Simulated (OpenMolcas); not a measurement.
# A workflow on [CH3]− (SMILES [CH3-])

Aim: the energy (UHF/STO-3G), then a single-point energy (CASSCF(2,2)/STO-3G), then a single-point energy (CASPT2(2,2)/STO-3G), then a single-point energy (SC-NEVPT2(2,2)/STO-3G), then a single-point energy (MRCI(2,2)/STO-3G) of [CH3]−. 

The results are computed with OpenMolcas 26.06.

## 1. The structure to begin with

The species is [CH3]− (4 atoms), meant as a singlet with charge -1. As SMILES, `[CH3-]`. The C1–H4 distance was set to 2.222 Å, away from the relaxed value. At this shape a bond of the SMILES string is far longer than usual.

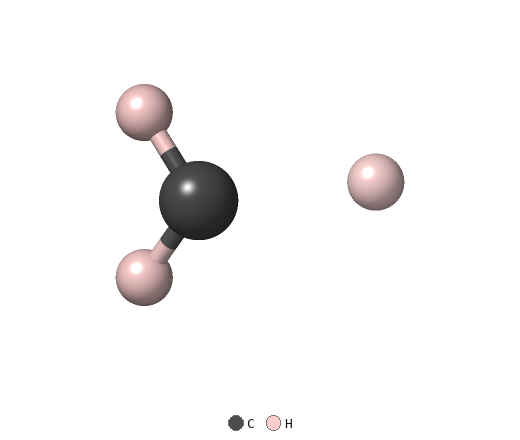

The structure, seen from a chosen angle (carbon dark grey, hydrogen pink).

## 2. The energy at UHF/STO-3G (run 1)

Input file step1.inp:

```
>>> EXPORT MOLCAS_PRINT=2

&GATEWAY
  BasLib=$CurrDir
  Coord
  4
  angstrom
  C       -1.087770       0.326930       0.601073
  H       -0.806870       1.382300       0.805113
  H       -1.724710       0.374850      -0.307957
  H        0.795090      -0.637480      -0.078660
  Basis=STO-3G
  Group=NoSym

&SEWARD

&SCF
  UHF
  Charge=-1
  Scramble=0.25
  PrOrbitals=1 1
```

The basis set STO-3G is read from a file made from the Basis Set Exchange's data (not shown).

On the command line:

```console
export MOLCAS_MEM=1860
pymolcas step1.inp > step1.log
```

Standard output:

```text
--- Start Module: gateway ---
[...]
--- Stop Module: gateway /rc=_RC_ALL_IS_WELL_ ---
--- Start Module: seward ---
[...]
      Basis functions            8
--- Stop Module: seward /rc=_RC_ALL_IS_WELL_ ---
--- Start Module: scf ---
[...]
       Convergence after  27 Iterations
[...]
::    Total SCF energy                                -38.6789826469
[...]
      Total spin, S                                     0.5340560226
[...]
      Total electronic charge=   10.000000
      Total            charge=   -1.000000
[...]
      Dipole Moment (debye):
      Origin of the operator (angstrom)=   -0.9853    0.3362    0.5082
                   X= -1.1363E+00               Y=  1.2980E+00               Z= -2.3789E-01           Total=  1.7414E+00
      Center of Charge (angstrom)
[...]
--- Stop Module: scf /rc=_RC_ALL_IS_WELL_ ---
[...]
```

It took 2 s on 1 thread of Arm Neoverse V1, shared host; peak memory 0.37 GiB.

## 3. The energy at CASSCF(2,2)/STO-3G (run 2)

Input file step2.input:

```
&GATEWAY
BasLib=$CurrDir
Coord
4
angstrom
C       -1.087770       0.326930       0.601073
H       -0.806870       1.382300       0.805113
H       -1.724710       0.374850      -0.307957
H        0.795090      -0.637480      -0.078660
Basis=STO-3G
Group=NoSym
&SEWARD
&RASSCF
FileOrb=$CurrDir/step1.UnaOrb
Spin=1
Nactel=2 0 0
Inactive=4
Ras2=2
OrbListing=Nothing
OrbAppear=Compact
```

The basis set STO-3G is read from a file made from the Basis Set Exchange's data (not shown).

On the command line:

```console
export MOLCAS_MEM=1860
pymolcas step2.input > step2.log
```

Standard output:

```text
--- Start Module: gateway ---
[...]
--- Stop Module: gateway /rc=_RC_ALL_IS_WELL_ ---
--- Start Module: seward ---
[...]
      Basis functions            8
--- Stop Module: seward /rc=_RC_ALL_IS_WELL_ ---
--- Start Module: rasscf ---
[...]
      Number of active orbitals                  2
[...]
      Spin quantum number                      0.0
[...]
      Active orbitals                            2
[...]
      Number of CSFs                             3
[...]
      Number of root(s) required                 1
[...]
      Convergence after 15 iterations
[...]
      printout of CI-coefficients larger than  0.05 for root  1
      energy=     -38.695628
      conf/sym  11     Coeff  Weight
             1  20  -0.92064 0.84758
             3  02   0.39041 0.15242
      Natural orbitals and occupation numbers for root  1
      sym 1:   1.695156   0.304844
      ************************************************************************************************************************
      *                                                    Final results                                                     *
[...]
::    RASSCF root number  1 Total energy:    -38.69562777
[...]
      Total electronic charge=   10.000000
      Total            charge=   -1.000000
[...]
      Dipole Moment (debye):
      Origin of the operator (angstrom)=   -0.9853    0.3362    0.5082
                   X= -1.0410E+00               Y=  1.3710E+00               Z= -3.8253E-01           Total=  1.7634E+00
      Center of Charge (angstrom)
[...]
--- Stop Module: rasscf /rc=_RC_ALL_IS_WELL_ ---
[...]
```

Run time: 1.8 s. Hardware: 1 thread of Arm Neoverse V1, shared host; peak memory 0.37 GiB.

## 4. The energy at CASPT2(2,2)/STO-3G (run 3)

Input file step3.input:

```
>>> EXPORT MOLCAS_PRINT=2

&GATEWAY
  BasLib = $CurrDir
  Coord
  4
  angstrom
  C       -1.087770       0.326930       0.601073
  H       -0.806870       1.382300       0.805113
  H       -1.724710       0.374850      -0.307957
  H        0.795090      -0.637480      -0.078660
  Basis = STO-3G
  Group = NoSym

&SEWARD

&RASSCF
  FileOrb = $CurrDir/step2.RasOrb
  Spin = 1
  Nactel = 2 0 0
  Inactive = 4
  Ras2 = 2
  OrbListing = Nothing
  OrbAppear = Compact

&CASPT2
  Imaginary = 0.1
  Frozen = 1
```

The basis set STO-3G is read from a file made from the Basis Set Exchange's data (not shown).

On the command line:

```console
export MOLCAS_MEM=1860
pymolcas step3.input > step3.log
```

Standard output:

```text
--- Start Module: gateway ---
[...]
--- Stop Module: gateway /rc=_RC_ALL_IS_WELL_ ---
[...]
      Basis functions            8
[...]
--- Start Module: rasscf ---
[...]
      Number of active orbitals                  2
[...]
      Spin quantum number                      0.0
[...]
      Active orbitals                            2
[...]
      Number of CSFs                             3
[...]
      Number of root(s) required                 1
[...]
      Convergence after  4 iterations
[...]
      printout of CI-coefficients larger than  0.05 for root  1
      energy=     -38.695628
      conf/sym  11     Coeff  Weight
             1  20  -0.92064 0.84758
             3  02   0.39041 0.15242
      Natural orbitals and occupation numbers for root  1
      sym 1:   1.695156   0.304844
      ************************************************************************************************************************
      *                                                    Final results                                                     *
[...]
::    RASSCF root number  1 Total energy:    -38.69562777
[...]
      Total electronic charge=   10.000000
      Total            charge=   -1.000000
[...]
      Dipole Moment (debye):
      Origin of the operator (angstrom)=   -0.9853    0.3362    0.5082
                   X= -1.0410E+00               Y=  1.3710E+00               Z= -3.8253E-01           Total=  1.7634E+00
      Center of Charge (angstrom)
[...]
--- Stop Module: rasscf /rc=_RC_ALL_IS_WELL_ ---
--- Start Module: caspt2 ---
[...]
 ###    WARNING: User changed nr of frozen orbitals.                         ###
 ###############################################################################
[...]
      E2 (Variational):          -0.0335067935
      Total energy:             -38.7291345663
[...]
      Reference weight:           0.98486
[...]
::    CASPT2 Root  1     Total energy:    -38.72913457
[...]
--- Stop Module: caspt2 /rc=_RC_ALL_IS_WELL_ ---
[...]
```

It took 1.6 s on 1 thread of Arm Neoverse V1, shared host; peak memory 0.37 GiB.

## 5. The energy at SC-NEVPT2(2,2)/STO-3G (run 4)

Input file step4.inp:

```
&GATEWAY
  BasLib=$CurrDir
  Coord
  4
  angstrom
  C       -1.087770       0.326930       0.601073
  H       -0.806870       1.382300       0.805113
  H       -1.724710       0.374850      -0.307957
  H        0.795090      -0.637480      -0.078660
  Basis=STO-3G
  Group=NoSym

&SEWARD

&RASSCF
  FileOrb=$CurrDir/step2.RasOrb
  Spin=1
  Nactel=2 0 0
  Inactive=4
  Ras2=2
  OrbListing=Nothing
  OrbAppear=Compact

&CASPT2
  SC-NEVPT2
  Frozen=1
```

The basis set STO-3G is read from a file made from the Basis Set Exchange's data (not shown).

On the command line:

```console
export MOLCAS_MEM=1860
pymolcas step4.inp > step4.log
```

Standard output:

```text
--- Start Module: gateway ---
[...]
--- Stop Module: gateway /rc=_RC_ALL_IS_WELL_ ---
[...]
      Basis functions            8
[...]
--- Start Module: rasscf ---
[...]
      Number of active orbitals                  2
[...]
      Spin quantum number                      0.0
[...]
      Active orbitals                            2
[...]
      Number of CSFs                             3
[...]
      Number of root(s) required                 1
[...]
      Convergence after  4 iterations
[...]
      printout of CI-coefficients larger than  0.05 for root  1
      energy=     -38.695628
      conf/sym  11     Coeff  Weight
             1  20  -0.92064 0.84758
             3  02   0.39041 0.15242
      Natural orbitals and occupation numbers for root  1
      sym 1:   1.695156   0.304844
      ************************************************************************************************************************
      *                                                    Final results                                                     *
[...]
::    RASSCF root number  1 Total energy:    -38.69562777
[...]
      Total electronic charge=   10.000000
      Total            charge=   -1.000000
[...]
      Dipole Moment (debye):
      Origin of the operator (angstrom)=   -0.9853    0.3362    0.5082
                   X= -1.0410E+00               Y=  1.3710E+00               Z= -3.8253E-01           Total=  1.7634E+00
      Center of Charge (angstrom)
[...]
--- Stop Module: rasscf /rc=_RC_ALL_IS_WELL_ ---
--- Start Module: caspt2 ---
[...]
 ###    WARNING: User changed nr of frozen orbitals.                         ###
 ###############################################################################
[...]
      E2 (Variational):          -0.0334899448
[...]
      E2 (Variational):          -0.0334573472
      Total energy:             -38.7290851199
[...]
      Reference weight:           0.98501
[...]
::    SC-NEVPT2 Root  1     Total energy:    -38.72908512
[...]
--- Stop Module: caspt2 /rc=_RC_ALL_IS_WELL_ ---
[...]
```

Wall time 1.6 s (1 thread of Arm Neoverse V1, shared host); peak memory 0.37 GiB.

## 6. The energy at MRCI(2,2)/STO-3G (run 5)

Input file step5.input:

```
&GATEWAY
 BasLib
 $CurrDir
 Coord
 4
 angstrom
 C       -1.087770       0.326930       0.601073
 H       -0.806870       1.382300       0.805113
 H       -1.724710       0.374850      -0.307957
 H        0.795090      -0.637480      -0.078660
 Basis
 STO-3G
 Group
 NoSym

&SEWARD

&RASSCF
 FileOrb
 $CurrDir/step2.RasOrb
 Spin
 1
 Nactel
 2 0 0
 Inactive
 4
 Ras2
 2
 OrbListing
 Nothing
 OrbAppear
 Compact

&MOTRA
 LumOrb
 Frozen
 1

&GUGA
 Electrons
 8
 Spin
 1
 Inactive
 3
 Active
 2
 CIAll
 1

&MRCI
 SDCI
```

The basis set STO-3G is read from a file made from the Basis Set Exchange's data (not shown).

On the command line:

```console
export MOLCAS_MEM=1860
pymolcas step5.input > step5.log
```

Standard output:

```text
--- Start Module: gateway ---
[...]
--- Stop Module: gateway /rc=_RC_ALL_IS_WELL_ ---
[...]
      Basis functions            8
[...]
      Number of active orbitals                  2
[...]
      Spin quantum number                      0.0
[...]
      Active orbitals                            2
[...]
      Number of CSFs                             3
[...]
      Number of root(s) required                 1
[...]
      Convergence after  4 iterations
[...]
      printout of CI-coefficients larger than  0.05 for root  1
      energy=     -38.695628
      conf/sym  11     Coeff  Weight
             1  20  -0.92064 0.84758
             3  02   0.39041 0.15242
      Natural orbitals and occupation numbers for root  1
      sym 1:   1.695156   0.304844
      ************************************************************************************************************************
      *                                                    Final results                                                     *
[...]
::    RASSCF root number  1 Total energy:    -38.69562777
[...]
      Dipole Moment (debye):
      Origin of the operator (angstrom)=   -0.9853    0.3362    0.5082
                   X= -1.0410E+00               Y=  1.3710E+00               Z= -3.8253E-01           Total=  1.7634E+00
      Center of Charge (angstrom)
[...]
      *** WARNING: Default frozen orbitals is overwritten by user input.
      *** Default values:   1
[...]
--- Start Module: guga ---
[...]
--- Stop Module: guga /rc=_RC_ALL_IS_WELL_ ---
--- Start Module: mrci ---
[...]
       (But an ACPF correction will be computed)
       USE THE DEFAULT ACPF G-VALUE GFAC=  0.25000000000000000
[...]
                      CI ENERGY:   -38.74284005
[...]
                ACPF CORRECTION:    -0.00110076
[...]
      Total electronic charge=   10.000000
      Total            charge=   -1.000000
[...]
     ACPF CORRECTION:     -0.00110076
[...]
  CI State   1     Total energy:    -38.74284005     QDav:     -0.00147918     QACPF:     -0.00110076
[...]
--- Stop Module: mrci /rc=_RC_ALL_IS_WELL_ ---
[...]
```

Run time: 1.7 s. Hardware: 1 thread of Arm Neoverse V1, shared host; peak memory 0.37 GiB.

## 7. Summary of results

| quantity | value |
| --- | --- |
| run 1, UHF/STO-3G: total energy | -38.67898 Eh |
| run 1, UHF/STO-3G: HOMO energy | 3.86 eV |
| run 1, UHF/STO-3G: LUMO energy | 16.08 eV |
| run 1, UHF/STO-3G: HOMO–LUMO gap (to an unbound level, set by the basis) | 12.21 eV |
| run 1, UHF/STO-3G: ⟨S²⟩ | 0.819 |
| run 2, CASSCF(2,2)/STO-3G: total energy | -38.69563 Eh |
| run 3, CASPT2(2,2)/STO-3G: total energy | -38.72913 Eh |
| run 4, SC-NEVPT2(2,2)/STO-3G: total energy | -38.72909 Eh |
| run 5, MRCI(2,2)/STO-3G: total energy | -38.74284 Eh |

What this shows: ⟨S²⟩ (run 1, UHF/STO-3G) is 0.82 where a pure singlet has 0.00: the reference is spin-contaminated. Mulliken charges (run 1, UHF/STO-3G) run from -0.47 on C1 to -0.17 on H2. The HOMO (run 1, UHF/STO-3G) lies at positive energy, 3.86 eV: the electron is unbound at this level or held by a compact basis; values depend on the basis. Mulliken charges (run 4, SC-NEVPT2(2,2)/STO-3G) of the CASSCF density run from -0.46 on C1 to -0.17 on H2. Mulliken charges (run 5, MRCI(2,2)/STO-3G) of the CASSCF density run from -0.46 on C1 to -0.17 on H2.
